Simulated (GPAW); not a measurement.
# Screening of a field by 1T-HfTe2 monolayer

How does 1T-HfTe2 monolayer screen a perpendicular field?

Main program and level: GPAW 26.7.0; GPAW, PAW setups; layer in a repeated cell with vacuum, relaxation of atoms and in-plane cell, in the first sound run; inputs show where later runs differ.

### 1. Set-up

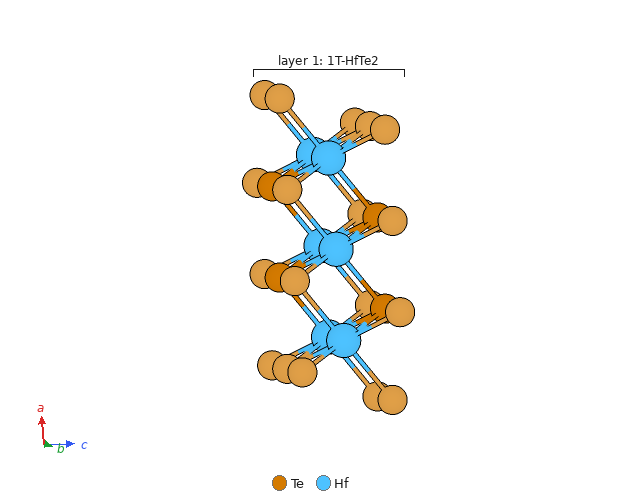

The starting structure, seen from the side, with the c axis across the page (tellurium orange, hafnium blue). 2×1×1 cells are drawn. Some periodic images of atoms are drawn too.

The cell holds 3 atoms: 2 Te and 1 Hf. Its edges and angles: a = 3.970 Å, b = 3.970 Å, c = 21.793 Å, α = 90.0°, β = 90.0°, γ = 120.0°. Vacuum lies along c.

### 2. Relaxation

Forces are removed first; all later runs use this geometry.

run.py reads:

```python
import json
import numpy as np
from ase import Atoms
from ase.filters import FrechetCellFilter
from ase.optimize import BFGS
from gpaw import GPAW, PW

slab = Atoms(
    ['Te', 'Hf', 'Te'],
    positions=[
        [1.98500, 1.14604, 9.00000],
        [0.00000, 0.00000, 10.89657],
        [-0.00000, 2.29208, 12.79315]],
    cell=[[3.97, 0.0, 0.0], [-1.985, 3.43812, 0.0], [0.0, 0.0, 21.7931]],
    pbc=[True, True, True])

slab.calc = GPAW(mode=PW(600), xc='PBE', kpts={'size': (9, 9, 1), 'gamma': True},
                 occupations={'name': 'fermi-dirac', 'width': 0.05}, nbands='160%',
                 convergence={'density': 1e-05}, maxiter=200,
                 symmetry={'tolerance': 1e-3}, txt='slab.txt')
result = {}
# The in-plane cell is free; stress needs a cell that repeats along all three vectors
path = []
opt = BFGS(FrechetCellFilter(slab, mask=[1, 1, 0, 0, 0, 1]), maxstep=0.2)
opt.attach(lambda: path.append((slab.get_potential_energy(), slab.positions.tolist(), slab.get_forces().tolist())))
result['relaxed'] = bool(opt.run(fmax=0.02, steps=45))
result['path'] = path
result['cell'] = slab.cell.tolist()
print('in-plane lattice', slab.cell.cellpar().round(4)[[0, 1, 5]])
energy = slab.get_potential_energy()
fermi = slab.calc.get_fermi_level()
v = slab.calc.get_electrostatic_potential().mean((0, 1)) - fermi
n = slab.calc.get_pseudo_density().mean((0, 1))
L = slab.cell[2, 2]
z = np.arange(len(v)) * L / len(v)
low, high = slab.positions[:, 2].min(), slab.positions[:, 2].max()
below, above = np.interp([low - 6.8, high + 6.8], z, v)
slopes = [np.interp(x, z, np.gradient(v, z)) for x in (low - 6.8, high + 6.8)]
eps = np.array([[slab.calc.get_eigenvalues(k, s) for k in range(len(slab.calc.get_ibz_k_points()))]
                for s in range(slab.calc.get_number_of_spins())]) - fermi
top, bottom = eps[eps < 0].max(), eps[eps > 0].min()
dipole = slab.get_dipole_moment()[2]
print(f'energy {energy:.4f} eV, Fermi level {fermi:.4f} eV, dipole {dipole:.5f} e A')
print(f'potential 6.8 A off the faces, from the Fermi level: lower {below:.4f} eV, upper {above:.4f} eV')
print(f'slope of the potential there: lower {slopes[0]:.5f}, upper {slopes[1]:.5f} eV/A')
print(f'nearest levels on the mesh: {top:.4f} and {bottom:.4f} eV')
print('magnetic moment', round(slab.get_magnetic_moment(), 3))
result.update(energy=energy, fermi=fermi, dipole=dipole, below=below, above=above, slopes=slopes, edges=[top, bottom],
              z=z.tolist(), v=v.tolist(), n=n.tolist(), positions=slab.positions.tolist(),
              forces=slab.get_forces(apply_constraint=False).tolist(), moments=slab.get_magnetic_moments().tolist())
json.dump(result, open('result.json', 'w'))
```

Run with:

```sh
$ OMP_NUM_THREADS=1 OPENBLAS_NUM_THREADS=1 python run.py
```

Output:

```text
Step          Energy          fmax
BFGS:    0      -16.273485        1.023401
BFGS:    1      -16.309564        0.878296
BFGS:    2      -16.390864        0.269374
BFGS:    3      -16.393223        0.175747
BFGS:    4      -16.395198        0.133069
BFGS:    5      -16.402557        0.166342
BFGS:    6      -16.405449        0.100668
BFGS:    7      -16.406532        0.021993
BFGS:    8      -16.406586        0.001204
in-plane lattice [  3.9765   3.9765 120.    ]
energy -16.4035 eV, Fermi level -1.3456 eV, dipole -0.00014 e A
potential 6.8 A off the faces, from the Fermi level: lower 4.7746 eV, upper 4.7730 eV
slope of the potential there: lower 0.00044, upper 0.00025 eV/A
nearest levels on the mesh: -0.2086 and 0.0382 eV
magnetic moment 0.0
```

It took 5.7 min on 1 thread of Arm Neoverse V2, shared host; peak memory 0.4 GiB.

Numbers from this step:

- dipole along the normal: -1.37e-4 e·Å
- levels nearest the Fermi level on the mesh: -0.2086, 0.03816 eV from the Fermi level

The electrostatic potential energy of an electron (without an applied field's), less the Fermi level, planar mean by z:

```csv
z (Å),"electrostatic potential energy of an electron (without an applied field's), less the Fermi level, planar mean (eV)"
0,4.77
1,4.77
2,4.77
3,4.77
4,4.78
5,4.78
6,4.77
7,4.65
8,2.62
9,-14.4
10,-4.32
11,-14.0
12,-5.48
13,-10.2
14,3.56
15,4.70
16,4.77
17,4.77
18,4.77
19,4.77
20,4.77
21,4.77
```

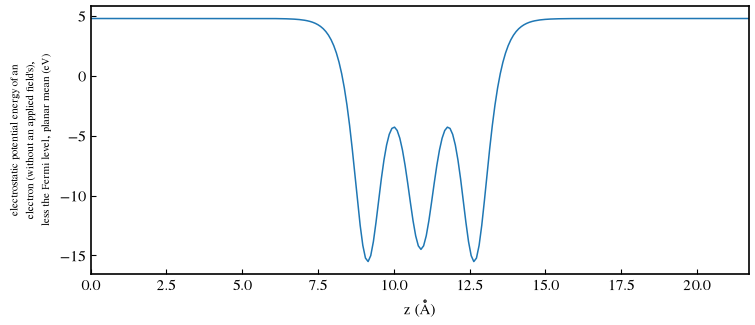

Electrostatic potential energy of an electron (without an applied field's), less the Fermi level, planar mean against z.

The pseudo valence density, planar mean oscillates, so the rows of the table below give means over windows of 2 Å about each position, cut where the curve ends. Its maxima inside the range that stand out by 2 % of the span (Å: e/Å³): 8.5: 0.236, 11.0: 0.751, 13.3: 0.236. Its minima: 9.1: 0.100, 12.7: 0.100.

The pseudo valence density, planar mean by z; means over each step:

```csv
z (Å),"pseudo valence density, planar mean (e/Å³)"
4,3.7e-6
6,0.00103
8,0.105
10,0.371
12,0.311
14,0.0881
16,5.6e-4
18,2.1e-6
```

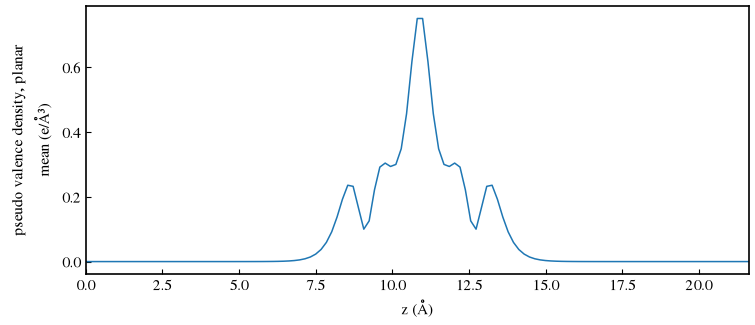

Pseudo valence density, planar mean against z.

The relaxation lowered the energy of the cell by 0.136 eV (energies extrapolated to zero smearing; the optimiser's log prints free energies). The largest force left on a free atom is 6.5e-5 eV/Å.

### 3. Plane waves, PBE

With the geometry fixed, the planar mean of the potential gives the vacuum level on each side.

This step: GPAW, PAW setups; slab in vacuum (GPAW 26.7.0).

The cell differs from the one that the last finished run ended in (c 21.793 → 21.537 Å).

Edit run.py of step 2 so:

```diff
@@ -3,4 +3,2 @@
 from ase import Atoms
-from ase.filters import FrechetCellFilter
-from ase.optimize import BFGS
 from gpaw import GPAW, PW
@@ -10,21 +8,14 @@
     positions=[
-        [1.98500, 1.14604, 9.00000],
-        [0.00000, 0.00000, 10.89657],
-        [-0.00000, 2.29208, 12.79315]],
-    cell=[[3.97, 0.0, 0.0], [-1.985, 3.43812, 0.0], [0.0, 0.0, 21.7931]],
-    pbc=[True, True, True])
+        [1.98823, 1.14790, 9.00000],
+        [-0.00000, 0.00000, 10.76837],
+        [-0.00000, 2.29581, 12.53675]],
+    cell=[[3.97645, 0.0, 0.0], [-1.98823, 3.44371, 0.0], [0.0, 0.0, 21.5368]],
+    pbc=[True, True, False])
 
-slab.calc = GPAW(mode=PW(600), xc='PBE', kpts={'size': (9, 9, 1), 'gamma': True},
+slab.calc = GPAW(mode=PW(400), xc='PBE', kpts={'size': (9, 9, 1), 'gamma': True},
                  occupations={'name': 'fermi-dirac', 'width': 0.05}, nbands='160%',
                  convergence={'density': 1e-05}, maxiter=200,
+                 poissonsolver={'dipolelayer': 'xy'},
                  symmetry={'tolerance': 1e-3}, txt='slab.txt')
 result = {}
-# The in-plane cell is free; stress needs a cell that repeats along all three vectors
-path = []
-opt = BFGS(FrechetCellFilter(slab, mask=[1, 1, 0, 0, 0, 1]), maxstep=0.2)
-opt.attach(lambda: path.append((slab.get_potential_energy(), slab.positions.tolist(), slab.get_forces().tolist())))
-result['relaxed'] = bool(opt.run(fmax=0.02, steps=45))
-result['path'] = path
-result['cell'] = slab.cell.tolist()
-print('in-plane lattice', slab.cell.cellpar().round(4)[[0, 1, 5]])
 energy = slab.get_potential_energy()
```

Output:

```text
energy -16.3789 eV, Fermi level -1.3042 eV, dipole -0.00135 e A
potential 6.8 A off the faces, from the Fermi level: lower 4.7692 eV, upper 4.7777 eV
slope of the potential there: lower 0.00009, upper -0.00009 eV/A
nearest levels on the mesh: -0.2082 and 0.0381 eV
magnetic moment 0.0
```

Elapsed: 23 s, on 1 thread; peak memory 0.21 GiB.

This step gave:

```yaml
dipole_along_the_normal: -0.001346 e·Å
levels_nearest_the_fermi_level_on_the_mesh: -0.2082, 0.03814 eV from the Fermi level
upper_work_function: 4.778 eV
lower_work_function: 4.769 eV
```

The electrostatic potential energy of an electron (without an applied field's), less the Fermi level, planar mean by z:

```csv
z (Å),"electrostatic potential energy of an electron (without an applied field's), less the Fermi level, planar mean (eV)"
0,4.77
2,4.77
4,4.77
6,4.76
8,1.69
10,-4.70
12,-7.28
14,3.94
16,4.78
18,4.78
20,4.78
```

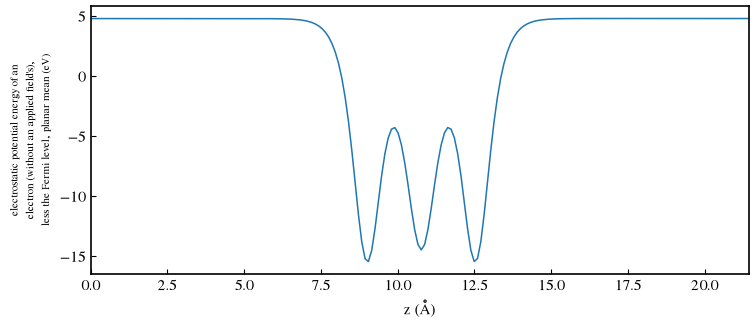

Electrostatic potential energy of an electron (without an applied field's), less the Fermi level, planar mean, plotted against z.

The pseudo valence density, planar mean oscillates, so the rows of the table below give means over windows of 1 Å about each position, cut where the curve ends. Its maxima inside the range that stand out by 2 % of the span (Å: e/Å³): 8.4: 0.233, 10.8: 0.772, 13.1: 0.233. Its minima: 9.0: 0.103, 12.5: 0.103.

Table of pseudo valence density, planar mean by z; means over each step:

```csv
z (Å),"pseudo valence density, planar mean (e/Å³)"
5,4.1e-5
6,6.9e-4
7,0.0117
8,0.129
9,0.186
10,0.366
11,0.572
12,0.258
13,0.178
14,0.0498
15,0.00321
16,1.8e-4
17,1.1e-5
```

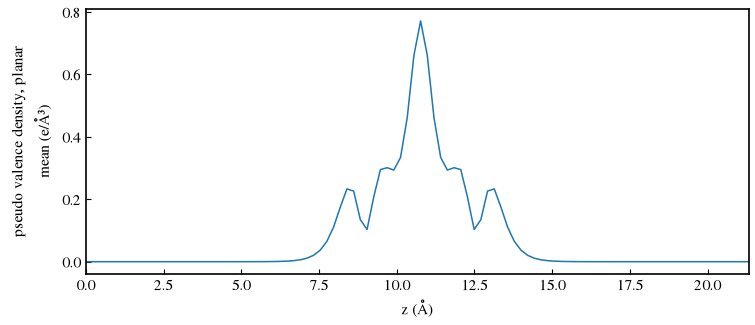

Pseudo valence density, planar mean, plotted against z.

The potential is flat to 8.5e-5 eV/Å where it is read, so the vacuum is wide enough.

### 4. Field on

A uniform field along the normal polarises the slab; the atoms stay fixed, so this is the electronic response alone.

Edit run.py of step 3 so:

```diff
@@ -4,2 +4,3 @@
 from gpaw import GPAW, PW
+from gpaw.external import ConstantElectricField
 
@@ -18,2 +19,3 @@
                  poissonsolver={'dipolelayer': 'xy'},
+                 external=ConstantElectricField(-0.2, [0, 0, 1]),
                  symmetry={'tolerance': 1e-3}, txt='slab.txt')
```

Output:

```text
energy -16.3881 eV, Fermi level -1.3063 eV, dipole -0.09147 e A
potential 6.8 A off the faces, from the Fermi level: lower 4.1723 eV, upper 5.3809 eV
slope of the potential there: lower 0.00009, upper -0.00008 eV/A
nearest levels on the mesh: -0.2083 and 0.0381 eV
magnetic moment 0.0
```

The job ended after 82 s (1 thread; peak memory 0.31 GiB).

This step gave:

| Property | Result |
| --- | --- |
| dipole along the normal | -0.09147 e·Å |
| levels nearest the Fermi level on the mesh | -0.2083, 0.03815 eV from the Fermi level |
| potential below the slab, the applied field's own ramp left out | 4.172 eV from the Fermi level |
| potential above the slab, the applied field's own ramp left out | 5.381 eV from the Fermi level |

Electrostatic potential energy of an electron (without an applied field's), less the Fermi level, planar mean against z:

```csv
z (Å),"electrostatic potential energy of an electron (without an applied field's), less the Fermi level, planar mean (eV)"
0,4.78
2,4.17
4,4.17
6,4.16
8,1.18
10,-4.84
12,-7.04
14,4.50
16,5.38
18,5.38
20,5.38
```

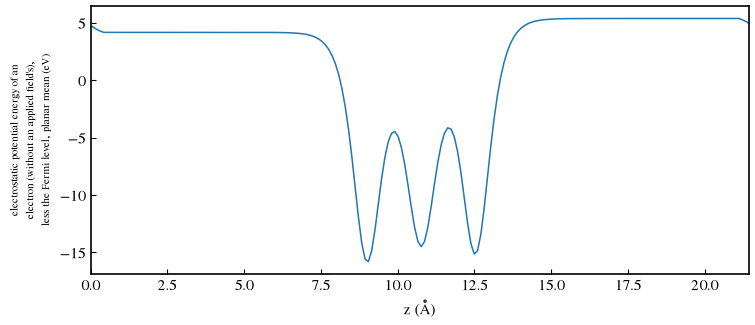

Electrostatic potential energy of an electron (without an applied field's), less the Fermi level, planar mean, plotted against z.

The dipole is now -0.0915 e Å, against -0.0013 in the run without a field.

### 5. Field on

Edit run.py of step 4 so:

```diff
@@ -19,3 +19,3 @@
                  poissonsolver={'dipolelayer': 'xy'},
-                 external=ConstantElectricField(-0.2, [0, 0, 1]),
+                 external=ConstantElectricField(-0.1, [0, 0, 1]),
                  symmetry={'tolerance': 1e-3}, txt='slab.txt')
```

Output:

```text
energy -16.3812 eV, Fermi level -1.3047 eV, dipole -0.04572 e A
potential 6.8 A off the faces, from the Fermi level: lower 4.4721 eV, upper 5.0763 eV
slope of the potential there: lower 0.00009, upper -0.00008 eV/A
nearest levels on the mesh: -0.2083 and 0.0381 eV
magnetic moment 0.0
```

Run time: 83 s. Hardware: 1 thread; peak memory 0.31 GiB.

This step gave:

| Property | Result |
| --- | --- |
| dipole along the normal | -0.04572 e·Å |
| levels nearest the Fermi level on the mesh | -0.2083, 0.03813 eV from the Fermi level |
| potential below the slab, the applied field's own ramp left out | 4.472 eV from the Fermi level |
| potential above the slab, the applied field's own ramp left out | 5.076 eV from the Fermi level |

The electrostatic potential energy of an electron (without an applied field's), less the Fermi level, planar mean by z:

```csv
z (Å),"electrostatic potential energy of an electron (without an applied field's), less the Fermi level, planar mean (eV)"
0,4.77
2,4.47
4,4.47
6,4.46
8,1.44
10,-4.77
12,-7.16
14,4.22
16,5.07
18,5.08
20,5.08
```

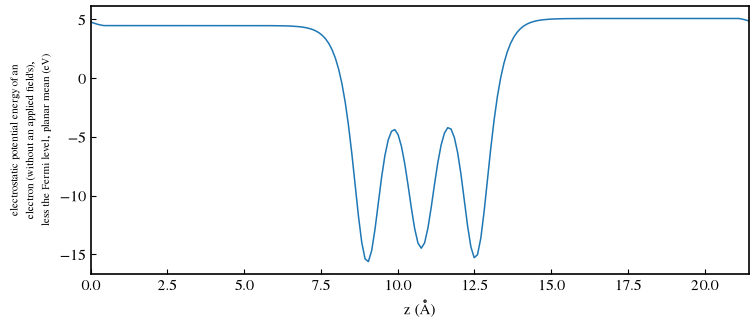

Electrostatic potential energy of an electron (without an applied field's), less the Fermi level, planar mean, plotted against z.

The dipole is now -0.0457 e Å, against -0.0013 in the run without a field.

### 6. In a field

Edit run.py of step 5 so:

```diff
@@ -19,3 +19,3 @@
                  poissonsolver={'dipolelayer': 'xy'},
-                 external=ConstantElectricField(-0.1, [0, 0, 1]),
+                 external=ConstantElectricField(-0.05, [0, 0, 1]),
                  symmetry={'tolerance': 1e-3}, txt='slab.txt')
```

Output:

```text
energy -16.3795 eV, Fermi level -1.3043 eV, dipole -0.02286 e A
potential 6.8 A off the faces, from the Fermi level: lower 4.6226 eV, upper 4.9247 eV
slope of the potential there: lower 0.00009, upper -0.00008 eV/A
nearest levels on the mesh: -0.2082 and 0.0381 eV
magnetic moment 0.0
```

Wall time 78 s (1 thread); peak memory 0.31 GiB.

### 7. Field on

Edit run.py of step 6 so:

```diff
@@ -19,3 +19,3 @@
                  poissonsolver={'dipolelayer': 'xy'},
-                 external=ConstantElectricField(-0.05, [0, 0, 1]),
+                 external=ConstantElectricField(0.05, [0, 0, 1]),
                  symmetry={'tolerance': 1e-3}, txt='slab.txt')
```

Output:

```text
energy -16.3795 eV, Fermi level -1.3043 eV, dipole 0.02286 e A
potential 6.8 A off the faces, from the Fermi level: lower 4.9247 eV, upper 4.6226 eV
slope of the potential there: lower 0.00008, upper -0.00009 eV/A
nearest levels on the mesh: -0.2082 and 0.0381 eV
magnetic moment 0.0
```

The job ended after 78 s (1 thread; peak memory 0.31 GiB).

Table of electrostatic potential energy of an electron (without an applied field's), less the Fermi level, planar mean by z:

```csv
z (Å),"electrostatic potential energy of an electron (without an applied field's), less the Fermi level, planar mean (eV)"
0,4.77
2,4.92
4,4.92
6,4.91
8,1.82
10,-4.66
12,-7.34
14,3.80
16,4.62
18,4.62
20,4.62
```

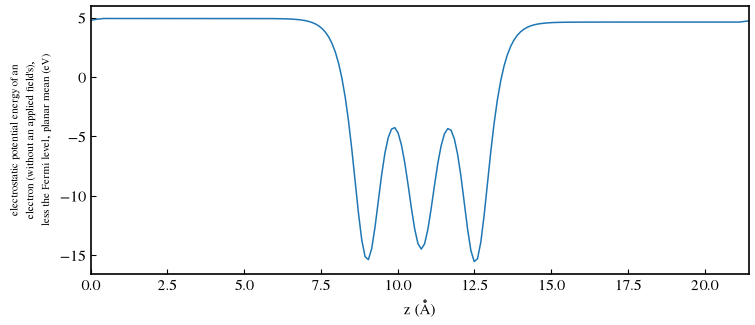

Electrostatic potential energy of an electron (without an applied field's), less the Fermi level, planar mean, plotted against z.

### 8. Field on

Edit run.py of step 7 so:

```diff
@@ -19,3 +19,3 @@
                  poissonsolver={'dipolelayer': 'xy'},
-                 external=ConstantElectricField(0.05, [0, 0, 1]),
+                 external=ConstantElectricField(0.1, [0, 0, 1]),
                  symmetry={'tolerance': 1e-3}, txt='slab.txt')
```

Output:

```text
energy -16.3812 eV, Fermi level -1.3047 eV, dipole 0.04572 e A
potential 6.8 A off the faces, from the Fermi level: lower 5.0763 eV, upper 4.4721 eV
slope of the potential there: lower 0.00008, upper -0.00009 eV/A
nearest levels on the mesh: -0.2083 and 0.0381 eV
magnetic moment 0.0
```

Wall time 82 s (1 thread); peak memory 0.31 GiB.

Table of electrostatic potential energy of an electron (without an applied field's), less the Fermi level, planar mean by z:

```csv
z (Å),"electrostatic potential energy of an electron (without an applied field's), less the Fermi level, planar mean (eV)"
0,4.77
2,5.08
4,5.08
6,5.06
8,1.95
10,-4.62
12,-7.40
14,3.66
16,4.47
18,4.47
20,4.47
```

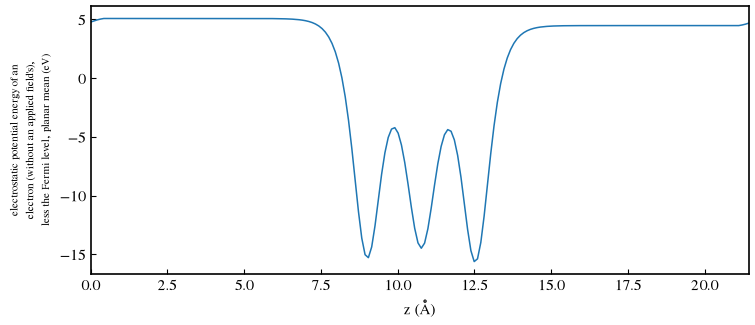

Electrostatic potential energy of an electron (without an applied field's), less the Fermi level, planar mean against z.

The dipole is now 0.0457 e Å, against -0.0013 in the run without a field.

(Continued in part 2 of 2.)

[Logs are printed without paths, hosts, clocks, repeated set-up lines and the standing remarks that a program may print on its own settings, such as how far it seeks lower states.]

[Hosts, paths, dates, database ids (printed as entryN), source tags and the programs' standing remarks are cut or masked in the printed files.]
